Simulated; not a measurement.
## Molecular dynamics, with input and output: C3H4Se (part 1 of 3)

The run: molecular dynamics of C3H4Se. Method and program: UKS PBE/def2-SVP.

It belongs to a series of runs on one base structure; here: dynamics from the highest image of the converged band.

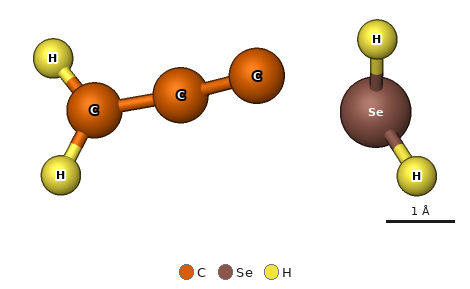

*The structure as given in the input (ball-and-stick view, seen on its broad side).*

Bond lengths as drawn: C–C 1.31 to 1.34 Å, C–H 1.11 Å and H–Se 1.48 to 1.50 Å.

**The input**
```yaml
crystal:
  periodic: [false, false, false]
  atoms:
    - { symbol: C, position_ang: [-0.653682, 1.787415, -0.451726] }
    - { symbol: C, position_ang: [-0.232986, 0.684608, 0.180449] }
    - { symbol: C, position_ang: [0.066779, -0.259273, 1.032057] }
    - { symbol: Se, position_ang: [1.097932, -2.083111, -0.427572] }
    - { symbol: H, position_ang: [-1.696873, 1.889153, -0.803402] }
    - { symbol: H, position_ang: [0.018914, 2.643995, -0.640684] }
    - { symbol: H, position_ang: [1.442588, -1.712483, 0.982099] }
    - { symbol: H, position_ang: [0.049527, -3.007303, 0.07308] }
magnetization:
  spin_polarized: true
basis:
  gaussian: { orbitals: def2-SVP }
hamiltonian:
  xc: pbe
md:
  timestep: 0.5
  n_steps: 200
  ensemble: nve
  temperature: 300.0
  initial_velocities: maxwell_boltzmann
  seed: 5011
```

Machine: 2 threads of Intel Xeon (Sapphire Rapids), 16 GiB of memory available, shared host.

Launch command:
```bash
dft run input.yaml --threads 2 --pin off --max-ram 3072MiB --backend cpu --events-out ev --progress --plain --runs-dir out
```

**Output**
```
Engine: dft, x86_64-unknown-linux-gnu
Functional definition: PBE
  parameter kappa = 0.804
  parameter beta = 0.06672455060314922
  exchange = pbe_x(kappa = kappa, mu = beta*pi^2/3)
  correlation = pbe_c(beta = beta)
1052 factors; their error is unknown
mean field evaluation 1: about -68475.8167 eV, gradient 5.2e1 eV
mean field evaluation 2: about -68223.4920 eV, gradient 1.8e2 eV
mean field evaluation 4: about -68491.5974 eV, gradient 2.8e1 eV
mean field evaluation 8: about -68496.3856 eV, gradient 3.6e-1 eV
mean field evaluation 16: about -68496.2668 eV, gradient 2.4e-3 eV
mean field -68496.26684346 eV, -2517.1913780601 hartree, gradient 1.0e-5 eV, S^2 0.000000; 1 other end points of the search recorded, 0 dependent functions left out
the calculation of the forces begins
reference -68496.26687489 eV, -2517.1913792150 hartree; 28, 28 occupied and 66, 66 virtual orbitals, 1052 factors
md step     0: t =     0.00 fs  T =   300.0 K  F+E_penalty+E_count = -68496.26684346 eV  E_kin = 0.232668 eV  conserved = -68496.03417547 eV  (47 SCF iters)
these checks for a lower state are left out or cut short: starts, cluster_reference, orbital_swaps, neighbouring_geometries, increment
1052 factors; their error is unknown
mean field evaluation 32: about -68496.2618 eV, gradient 9.3e-6 eV
mean field -68496.26178842 eV, -2517.1911922907 hartree, gradient 9.3e-6 eV, S^2 0.000000; 0 other end points of the search recorded, 0 dependent functions left out
the calculation of the forces begins
reference -68496.26181989 eV, -2517.1911934471 hartree; 28, 28 occupied and 66, 66 virtual orbitals, 1052 factors
md step     1: t =     0.50 fs  T =   293.5 K  F+E_penalty+E_count = -68496.26178842 eV  E_kin = 0.227662 eV  conserved = -68496.03412600 eV  (38 SCF iters)
[... from here on the SCF iterations and repeated set-up lines of each step are left out, up to the last step ...]
md step     2: t =     1.00 fs  T =   275.7 K  F+E_penalty+E_count = -68496.24779691 eV  E_kin = 0.213826 eV  conserved = -68496.03397116 eV  (38 SCF iters)
md step     3: t =     1.50 fs  T =   249.7 K  F+E_penalty+E_count = -68496.22735335 eV  E_kin = 0.193619 eV  conserved = -68496.03373424 eV  (38 SCF iters)
md step     4: t =     2.00 fs  T =   220.2 K  F+E_penalty+E_count = -68496.20421579 eV  E_kin = 0.170754 eV  conserved = -68496.03346198 eV  (38 SCF iters)
md step     5: t =     2.50 fs  T =   192.7 K  F+E_penalty+E_count = -68496.18267189 eV  E_kin = 0.149454 eV  conserved = -68496.03321745 eV  (37 SCF iters)
md step     6: t =     3.00 fs  T =   172.1 K  F+E_penalty+E_count = -68496.16655683 eV  E_kin = 0.133495 eV  conserved = -68496.03306186 eV  (38 SCF iters)
md step     7: t =     3.50 fs  T =   161.5 K  F+E_penalty+E_count = -68496.15830829 eV  E_kin = 0.125275 eV  conserved = -68496.03303297 eV  (38 SCF iters)
md step     8: t =     4.00 fs  T =   161.5 K  F+E_penalty+E_count = -68496.15839044 eV  E_kin = 0.125261 eV  conserved = -68496.03312931 eV  (38 SCF iters)
md step     9: t =     4.50 fs  T =   170.2 K  F+E_penalty+E_count = -68496.16530993 eV  E_kin = 0.131997 eV  conserved = -68496.03331266 eV  (38 SCF iters)
md step    10: t =     5.00 fs  T =   184.0 K  F+E_penalty+E_count = -68496.17619109 eV  E_kin = 0.142665 eV  conserved = -68496.03352589 eV  (38 SCF iters)
md step    11: t =     5.50 fs  T =   198.5 K  F+E_penalty+E_count = -68496.18764690 eV  E_kin = 0.153931 eV  conserved = -68496.03371557 eV  (38 SCF iters)
md step    12: t =     6.00 fs  T =   209.9 K  F+E_penalty+E_count = -68496.19661038 eV  E_kin = 0.162762 eV  conserved = -68496.03384814 eV  (38 SCF iters)
md step    13: t =     6.50 fs  T =   215.3 K  F+E_penalty+E_count = -68496.20088763 eV  E_kin = 0.166976 eV  conserved = -68496.03391138 eV  (38 SCF iters)
md step    14: t =     7.00 fs  T =   213.4 K  F+E_penalty+E_count = -68496.19937966 eV  E_kin = 0.165471 eV  conserved = -68496.03390912 eV  (38 SCF iters)
md step    15: t =     7.50 fs  T =   204.0 K  F+E_penalty+E_count = -68496.19205105 eV  E_kin = 0.158199 eV  conserved = -68496.03385241 eV  (38 SCF iters)
md step    16: t =     8.00 fs  T =   188.3 K  F+E_penalty+E_count = -68496.17977475 eV  E_kin = 0.146022 eV  conserved = -68496.03375263 eV  (38 SCF iters)
md step    17: t =     8.50 fs  T =   168.3 K  F+E_penalty+E_count = -68496.16415240 eV  E_kin = 0.130533 eV  conserved = -68496.03361976 eV  (38 SCF iters)
md step    18: t =     9.00 fs  T =   146.8 K  F+E_penalty+E_count = -68496.14734033 eV  E_kin = 0.113875 eV  conserved = -68496.03346512 eV  (38 SCF iters)
md step    19: t =     9.50 fs  T =   127.1 K  F+E_penalty+E_count = -68496.13184829 eV  E_kin = 0.098543 eV  conserved = -68496.03330483 eV  (38 SCF iters)
md step    20: t =    10.00 fs  T =   112.3 K  F+E_penalty+E_count = -68496.12025694 eV  E_kin = 0.087093 eV  conserved = -68496.03316352 eV  (38 SCF iters)
md step    21: t =    10.50 fs  T =   105.4 K  F+E_penalty+E_count = -68496.11481957 eV  E_kin = 0.081748 eV  conserved = -68496.03307140 eV  (38 SCF iters)
md step    22: t =    11.00 fs  T =   108.2 K  F+E_penalty+E_count = -68496.11699027 eV  E_kin = 0.083934 eV  conserved = -68496.03305599 eV  (31 SCF iters)
md step    23: t =    11.50 fs  T =   121.0 K  F+E_penalty+E_count = -68496.12700001 eV  E_kin = 0.093867 eV  conserved = -68496.03313277 eV  (31 SCF iters)
md step    24: t =    12.00 fs  T =   142.3 K  F+E_penalty+E_count = -68496.14363198 eV  E_kin = 0.110336 eV  conserved = -68496.03329586 eV  (47 SCF iters)
md step    25: t =    12.50 fs  T =   168.7 K  F+E_penalty+E_count = -68496.16431838 eV  E_kin = 0.130800 eV  conserved = -68496.03351867 eV  (38 SCF iters)
md step    26: t =    13.00 fs  T =   195.7 K  F+E_penalty+E_count = -68496.18556635 eV  E_kin = 0.151807 eV  conserved = -68496.03375907 eV  (38 SCF iters)
md step    27: t =    13.50 fs  T =   218.7 K  F+E_penalty+E_count = -68496.20362212 eV  E_kin = 0.169653 eV  conserved = -68496.03396943 eV  (38 SCF iters)
md step    28: t =    14.00 fs  T =   233.5 K  F+E_penalty+E_count = -68496.21521888 eV  E_kin = 0.181112 eV  conserved = -68496.03410677 eV  (38 SCF iters)
md step    29: t =    14.50 fs  T =   237.4 K  F+E_penalty+E_count = -68496.21825218 eV  E_kin = 0.184112 eV  conserved = -68496.03414048 eV  (38 SCF iters)
md step    30: t =    15.00 fs  T =   229.8 K  F+E_penalty+E_count = -68496.21225702 eV  E_kin = 0.178198 eV  conserved = -68496.03405859 eV  (38 SCF iters)
md step    31: t =    15.50 fs  T =   212.4 K  F+E_penalty+E_count = -68496.19858399 eV  E_kin = 0.164711 eV  conserved = -68496.03387317 eV  (37 SCF iters)
md step    32: t =    16.00 fs  T =   189.0 K  F+E_penalty+E_count = -68496.18019322 eV  E_kin = 0.146570 eV  conserved = -68496.03362290 eV  (38 SCF iters)
md step    33: t =    16.50 fs  T =   164.6 K  F+E_penalty+E_count = -68496.16103715 eV  E_kin = 0.127670 eV  conserved = -68496.03336761 eV  (38 SCF iters)
md step    34: t =    17.00 fs  T =   144.3 K  F+E_penalty+E_count = -68496.14512321 eV  E_kin = 0.111950 eV  conserved = -68496.03317342 eV  (38 SCF iters)
md step    35: t =    17.50 fs  T =   132.0 K  F+E_penalty+E_count = -68496.13549682 eV  E_kin = 0.102408 eV  conserved = -68496.03308912 eV  (39 SCF iters)
md step    36: t =    18.00 fs  T =   129.4 K  F+E_penalty+E_count = -68496.13348758 eV  E_kin = 0.100359 eV  conserved = -68496.03312833 eV  (38 SCF iters)
md step    37: t =    18.50 fs  T =   135.7 K  F+E_penalty+E_count = -68496.13849073 eV  E_kin = 0.105224 eV  conserved = -68496.03326637 eV  (38 SCF iters)
md step    38: t =    19.00 fs  T =   148.1 K  F+E_penalty+E_count = -68496.14833455 eV  E_kin = 0.114881 eV  conserved = -68496.03345350 eV  (38 SCF iters)
md step    39: t =    19.50 fs  T =   163.0 K  F+E_penalty+E_count = -68496.16003411 eV  E_kin = 0.126397 eV  conserved = -68496.03363701 eV  (38 SCF iters)
md step    40: t =    20.00 fs  T =   176.4 K  F+E_penalty+E_count = -68496.17060507 eV  E_kin = 0.136825 eV  conserved = -68496.03377981 eV  (37 SCF iters)
md step    41: t =    20.50 fs  T =   185.4 K  F+E_penalty+E_count = -68496.17766597 eV  E_kin = 0.143801 eV  conserved = -68496.03386522 eV  (38 SCF iters)
md step    42: t =    21.00 fs  T =   188.0 K  F+E_penalty+E_count = -68496.17972936 eV  E_kin = 0.145836 eV  conserved = -68496.03389375 eV  (38 SCF iters)
md step    43: t =    21.50 fs  T =   183.6 K  F+E_penalty+E_count = -68496.17622972 eV  E_kin = 0.142356 eV  conserved = -68496.03387404 eV  (37 SCF iters)
md step    44: t =    22.00 fs  T =   172.3 K  F+E_penalty+E_count = -68496.16741511 eV  E_kin = 0.133600 eV  conserved = -68496.03381500 eV  (38 SCF iters)
md step    45: t =    22.50 fs  T =   155.4 K  F+E_penalty+E_count = -68496.15421819 eV  E_kin = 0.120496 eV  conserved = -68496.03372192 eV  (38 SCF iters)
md step    46: t =    23.00 fs  T =   134.8 K  F+E_penalty+E_count = -68496.13816372 eV  E_kin = 0.104566 eV  conserved = -68496.03359815 eV  (38 SCF iters)
md step    47: t =    23.50 fs  T =   113.3 K  F+E_penalty+E_count = -68496.12129467 eV  E_kin = 0.087846 eV  conserved = -68496.03344916 eV  (38 SCF iters)
md step    48: t =    24.00 fs  T =    93.8 K  F+E_penalty+E_count = -68496.10605084 eV  E_kin = 0.072761 eV  conserved = -68496.03328956 eV  (37 SCF iters)
md step    49: t =    24.50 fs  T =    79.8 K  F+E_penalty+E_count = -68496.09501472 eV  E_kin = 0.061869 eV  conserved = -68496.03314556 eV  (60 SCF iters)
md step    50: t =    25.00 fs  T =    74.1 K  F+E_penalty+E_count = -68496.09048785 eV  E_kin = 0.057437 eV  conserved = -68496.03305118 eV  (38 SCF iters)
md step    51: t =    25.50 fs  T =    78.5 K  F+E_penalty+E_count = -68496.09395394 eV  E_kin = 0.060914 eV  conserved = -68496.03303986 eV  (31 SCF iters)
md step    52: t =    26.00 fs  T =    93.4 K  F+E_penalty+E_count = -68496.10557727 eV  E_kin = 0.072448 eV  conserved = -68496.03312908 eV  (38 SCF iters)
md step    53: t =    26.50 fs  T =   116.9 K  F+E_penalty+E_count = -68496.12394549 eV  E_kin = 0.090634 eV  conserved = -68496.03331176 eV  (39 SCF iters)
md step    54: t =    27.00 fs  T =   145.2 K  F+E_penalty+E_count = -68496.14619987 eV  E_kin = 0.112646 eV  conserved = -68496.03355388 eV  (39 SCF iters)
md step    55: t =    27.50 fs  T =   173.8 K  F+E_penalty+E_count = -68496.16857104 eV  E_kin = 0.134768 eV  conserved = -68496.03380325 eV  (38 SCF iters)
md step    56: t =    28.00 fs  T =   197.5 K  F+E_penalty+E_count = -68496.18718879 eV  E_kin = 0.153184 eV  conserved = -68496.03400484 eV  (38 SCF iters)
md step    57: t =    28.50 fs  T =   212.5 K  F+E_penalty+E_count = -68496.19894917 eV  E_kin = 0.164837 eV  conserved = -68496.03411228 eV  (38 SCF iters)
md step    58: t =    29.00 fs  T =   216.8 K  F+E_penalty+E_count = -68496.20223540 eV  E_kin = 0.168137 eV  conserved = -68496.03409866 eV  (38 SCF iters)
md step    59: t =    29.50 fs  T =   210.6 K  F+E_penalty+E_count = -68496.19732938 eV  E_kin = 0.163366 eV  conserved = -68496.03396379 eV  (38 SCF iters)
md step    60: t =    30.00 fs  T =   196.9 K  F+E_penalty+E_count = -68496.18640803 eV  E_kin = 0.152672 eV  conserved = -68496.03373604 eV  (38 SCF iters)
md step    61: t =    30.50 fs  T =   180.0 K  F+E_penalty+E_count = -68496.17308504 eV  E_kin = 0.139615 eV  conserved = -68496.03346960 eV  (38 SCF iters)
md step    62: t =    31.00 fs  T =   165.5 K  F+E_penalty+E_count = -68496.16155217 eV  E_kin = 0.128318 eV  conserved = -68496.03323393 eV  (38 SCF iters)
md step    63: t =    31.50 fs  T =   157.8 K  F+E_penalty+E_count = -68496.15550864 eV  E_kin = 0.122418 eV  conserved = -68496.03309100 eV  (37 SCF iters)
md step    64: t =    32.00 fs  T =   160.1 K  F+E_penalty+E_count = -68496.15720594 eV  E_kin = 0.124132 eV  conserved = -68496.03307392 eV  (37 SCF iters)
md step    65: t =    32.50 fs  T =   172.5 K  F+E_penalty+E_count = -68496.16693488 eV  E_kin = 0.133759 eV  conserved = -68496.03317548 eV  (38 SCF iters)
md step    66: t =    33.00 fs  T =   193.1 K  F+E_penalty+E_count = -68496.18312462 eV  E_kin = 0.149770 eV  conserved = -68496.03335476 eV  (38 SCF iters)
md step    67: t =    33.50 fs  T =   218.4 K  F+E_penalty+E_count = -68496.20295734 eV  E_kin = 0.169401 eV  conserved = -68496.03355654 eV  (37 SCF iters)
md step    68: t =    34.00 fs  T =   244.3 K  F+E_penalty+E_count = -68496.22320621 eV  E_kin = 0.189472 eV  conserved = -68496.03373439 eV  (37 SCF iters)
md step    69: t =    34.50 fs  T =   267.0 K  F+E_penalty+E_count = -68496.24097062 eV  E_kin = 0.207110 eV  conserved = -68496.03386083 eV  (39 SCF iters)
md step    70: t =    35.00 fs  T =   283.9 K  F+E_penalty+E_count = -68496.25412910 eV  E_kin = 0.220201 eV  conserved = -68496.03392801 eV  (39 SCF iters)
md step    71: t =    35.50 fs  T =   293.4 K  F+E_penalty+E_count = -68496.26149694 eV  E_kin = 0.227557 eV  conserved = -68496.03393979 eV  (38 SCF iters)
md step    72: t =    36.00 fs  T =   295.1 K  F+E_penalty+E_count = -68496.26279700 eV  E_kin = 0.228894 eV  conserved = -68496.03390252 eV  (38 SCF iters)
md step    73: t =    36.50 fs  T =   289.8 K  F+E_penalty+E_count = -68496.25857268 eV  E_kin = 0.224752 eV  conserved = -68496.03382058 eV  (38 SCF iters)
md step    74: t =    37.00 fs  T =   279.0 K  F+E_penalty+E_count = -68496.25011613 eV  E_kin = 0.216420 eV  conserved = -68496.03369655 eV  (38 SCF iters)
md step    75: t =    37.50 fs  T =   265.4 K  F+E_penalty+E_count = -68496.23940589 eV  E_kin = 0.205869 eV  conserved = -68496.03353713 eV  (38 SCF iters)
md step    76: t =    38.00 fs  T =   252.2 K  F+E_penalty+E_count = -68496.22897584 eV  E_kin = 0.195617 eV  conserved = -68496.03335906 eV  (37 SCF iters)
md step    77: t =    38.50 fs  T =   243.0 K  F+E_penalty+E_count = -68496.22162556 eV  E_kin = 0.188432 eV  conserved = -68496.03319362 eV  (37 SCF iters)
md step    78: t =    39.00 fs  T =   240.9 K  F+E_penalty+E_count = -68496.21992781 eV  E_kin = 0.186847 eV  conserved = -68496.03308063 eV  (36 SCF iters)
md step    79: t =    39.50 fs  T =   248.3 K  F+E_penalty+E_count = -68496.22561103 eV  E_kin = 0.192553 eV  conserved = -68496.03305820 eV  (37 SCF iters)
md step    80: t =    40.00 fs  T =   265.4 K  F+E_penalty+E_count = -68496.23899362 eV  E_kin = 0.205848 eV  conserved = -68496.03314589 eV  (37 SCF iters)
md step    81: t =    40.50 fs  T =   290.6 K  F+E_penalty+E_count = -68496.25870061 eV  E_kin = 0.225366 eV  conserved = -68496.03333481 eV  (48 SCF iters)
md step    82: t =    41.00 fs  T =   320.1 K  F+E_penalty+E_count = -68496.28181204 eV  E_kin = 0.248224 eV  conserved = -68496.03358850 eV  (37 SCF iters)
md step    83: t =    41.50 fs  T =   348.9 K  F+E_penalty+E_count = -68496.30443501 eV  E_kin = 0.270582 eV  conserved = -68496.03385268 eV  (36 SCF iters)
md step    84: t =    42.00 fs  T =   372.0 K  F+E_penalty+E_count = -68496.32254541 eV  E_kin = 0.288475 eV  conserved = -68496.03407010 eV  (36 SCF iters)
md step    85: t =    42.50 fs  T =   385.1 K  F+E_penalty+E_count = -68496.33287729 eV  E_kin = 0.298684 eV  conserved = -68496.03419319 eV  (36 SCF iters)
md step    86: t =    43.00 fs  T =   386.1 K  F+E_penalty+E_count = -68496.33366181 eV  E_kin = 0.299469 eV  conserved = -68496.03419269 eV  (36 SCF iters)
md step    87: t =    43.50 fs  T =   375.2 K  F+E_penalty+E_count = -68496.32507559 eV  E_kin = 0.291012 eV  conserved = -68496.03406355 eV  (36 SCF iters)
md step    88: t =    44.00 fs  T =   355.2 K  F+E_penalty+E_count = -68496.30930337 eV  E_kin = 0.275474 eV  conserved = -68496.03382891 eV  (36 SCF iters)
md step    89: t =    44.50 fs  T =   330.9 K  F+E_penalty+E_count = -68496.29015528 eV  E_kin = 0.256615 eV  conserved = -68496.03354039 eV  (36 SCF iters)
```

Time and hardware: the PBE/def2-SVP dynamics run behind this (8 atoms in its input) needed 4.4 min on 2 threads of Intel Xeon Platinum 8488C (Sapphire Rapids). The machine was shared, and the program was a development build.
